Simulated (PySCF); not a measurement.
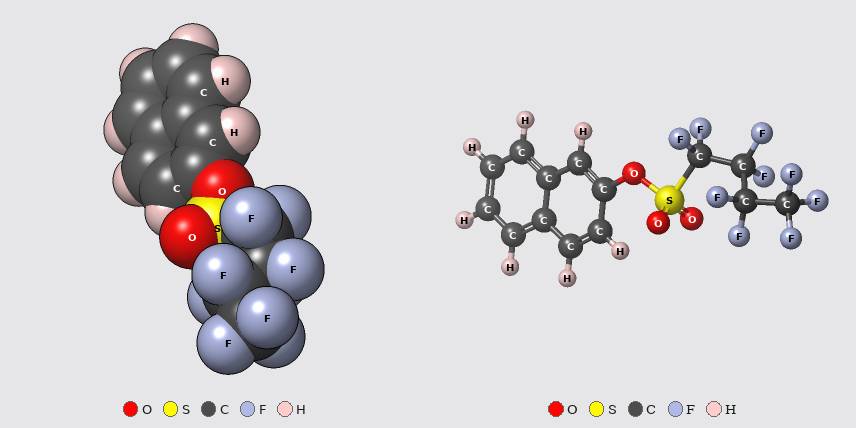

Two views of one molecule.

The computed structure is the end point of a GFN2-xTB optimisation. No frequency run is at hand to confirm it as a minimum.

**What is the molecular formula?**

C₁₄H₇F₉O₃S, 34 atoms: 14 carbon, 7 hydrogen, 9 fluorine, 3 oxygen and 1 sulfur.

**Name some functional groups or characteristic bonds that it holds.**

Among them: C–F bond.

**How many bonds of each kind are drawn?**

14 C–C, 9 C–F, 7 C–H, 3 O–S, 1 C–O, 1 C–S.

**Which point group does it belong to?**

C1.

**Does it have rings?**

Independent rings (smallest set): 2 of 6 members, 2 of them aromatic.

More results for the same structure follow; atom numbers are the same in all pictures, views and colours differ.

### Shape

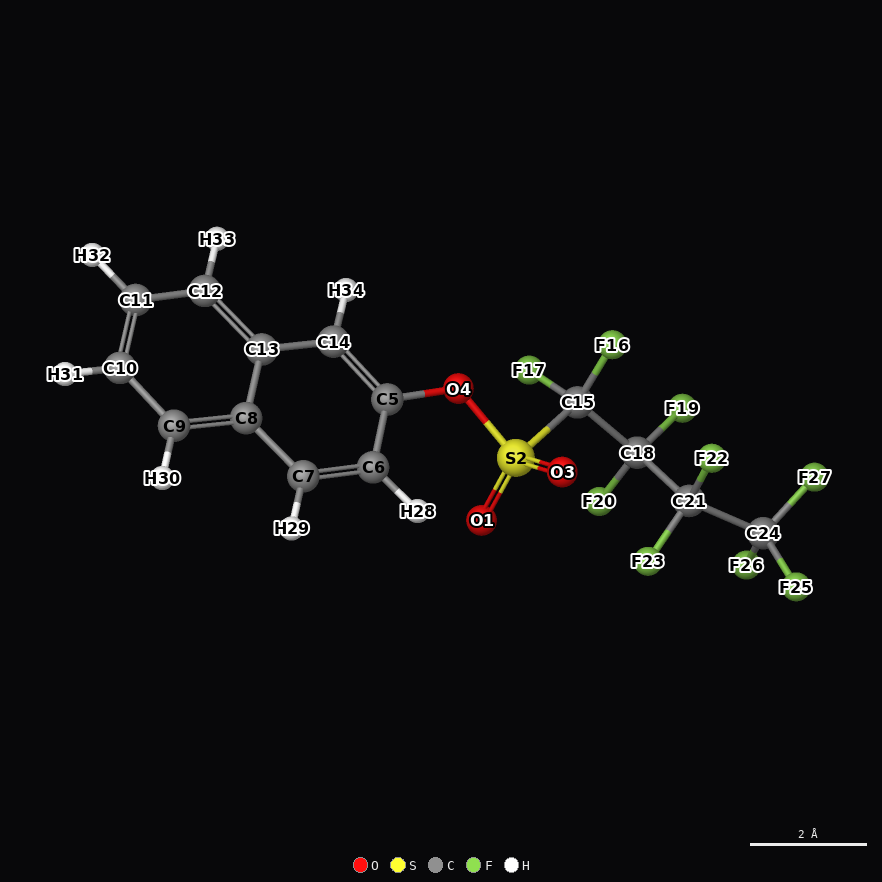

The atoms are numbered. No frequency run is at hand to confirm it as a minimum.

**How are the neighbours of atom 10 arranged?**

C10 has 3 neighbours (C9 at 1.37, C11 at 1.40, H31 at 1.08 Å); the arrangement is trigonal planar.

**What is the geometry at C5?**

C5 has 3 neighbours (O4 at 1.40, C6 at 1.40, C14 at 1.37 Å); the arrangement is trigonal planar.

**What is the geometry at C11?**

C11 has 3 neighbours (C10 at 1.40, C12 at 1.37, H32 at 1.08 Å); the arrangement is trigonal planar.

**How are the neighbours of atom 24 arranged?**

C24 has 4 neighbours (C21 at 1.56, F25 at 1.33, F26 at 1.33, F27 at 1.33 Å); the arrangement is tetrahedral.

**Which bond is the longest?**

S2–C15, 1.890 Å.

**What is the dihedral angle C7–C8–C13–C12?**

179° in size, that is anti.

### Ring current

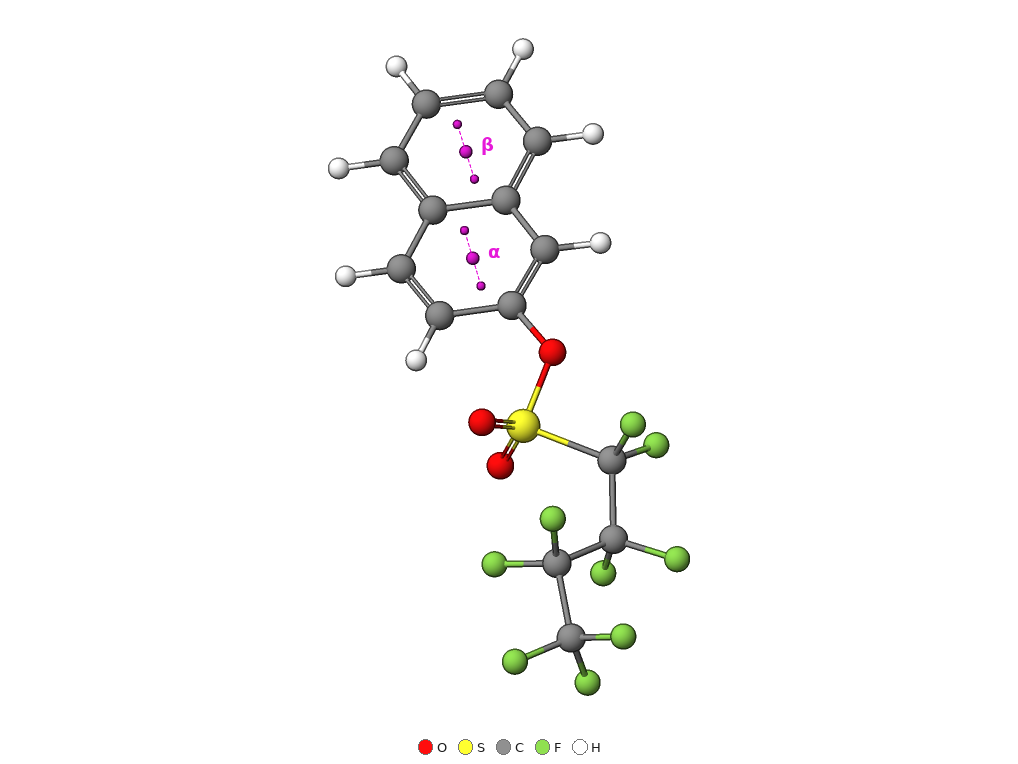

The small points mark where nucleus-independent chemical shifts (NICS) were computed: at the centre of each lettered ring and 1 Å above and below it. No frequency run is at hand to confirm it as a minimum. Properties computed with GIAO KT3/pcSseg-1 NMR shielding, non-relativistic, gas phase (PySCF 2.14.0).

Give NICS(0), NICS(1) and the out-of-plane component NICS(1)zz for each ring (means of the two sides).

```
ring  members  NICS(0)  NICS(1)  NICS(1)zz
   α       C6    −10.6    −11.4      −26.9
   β       C6     −8.9    −11.4      −28.2
```

Values in ppm.

**What do the values say about the ring currents?**

Ring α: diatropic, as in an aromatic ring. Ring β: diatropic, as in an aromatic ring. NICS is one index among several.

### Dipole moment

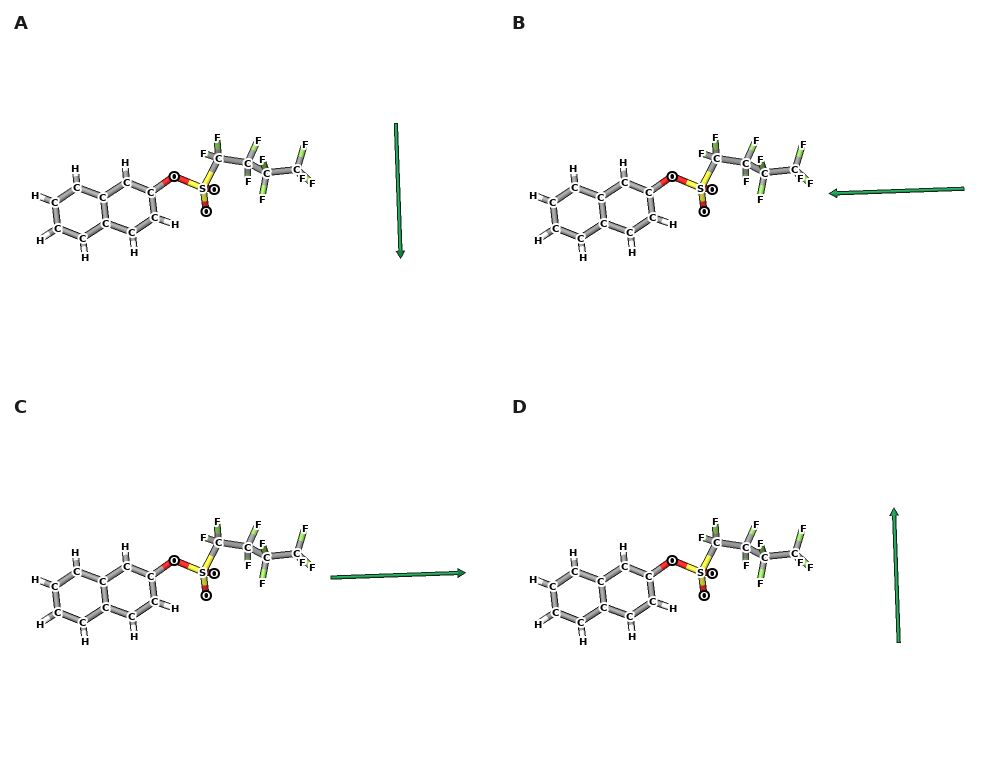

The same molecule four times, each with an arrow. No frequency run is at hand to confirm it as a minimum. Level of theory: CAM-B3LYP/def2-SVP, gas phase (PySCF 2.14.0).

**Which arrow points along the dipole moment, from the negative to the positive end?**

B. The dipole moment is 3.91 D.

### Electronic properties

No frequency run is at hand to confirm it as a minimum. Properties computed with CAM-B3LYP/def2-SVP, gas phase (PySCF 2.14.0). Excitations: vertical, Tamm–Dancoff approximation.

**Give the HOMO–LUMO gap at this level.**

7.29 eV.

**Estimate the brightest of the 6 lowest singlets.**

6.71 eV.

**Estimate the HOMO energy (Kohn–Sham orbital).**

−7.85 eV.

**What is the lowest vertical singlet excitation?**

4.73 eV.

Time and hardware: of two timed runs behind this (inputs of 34 atoms), the shorter needed 26 s of wall time and the longer 2.5 min, on 2 threads of Arm Neoverse V1. For example: KT3/pcSseg-1 NMR shielding, 26 s. The hosts were shared, so the times are rough.
